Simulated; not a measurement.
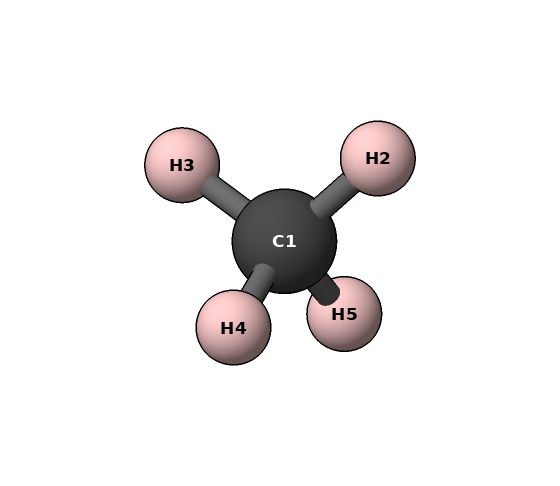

The questions are on Mulliken charges. The computed structure is the end point of a PBE0-D4/def2-TZVP optimisation. Level of theory: RKS PBE0-D4/def2-TZVP.

Give the Mulliken charges atom by atom.

| atom | value (e) |
| --- | --- |
| C1 | −0.53 |
| H2 | 0.13 |
| H3 | 0.13 |
| H4 | 0.13 |
| H5 | 0.13 |

Mulliken values depend strongly on the basis set and can even reverse the polarity of a bond.

The PBE0-D4/def2-TZVP relaxation behind this (5 atoms in its input) needed 0.8 s of wall time on 4 threads (processor not recorded). The program was a development build.
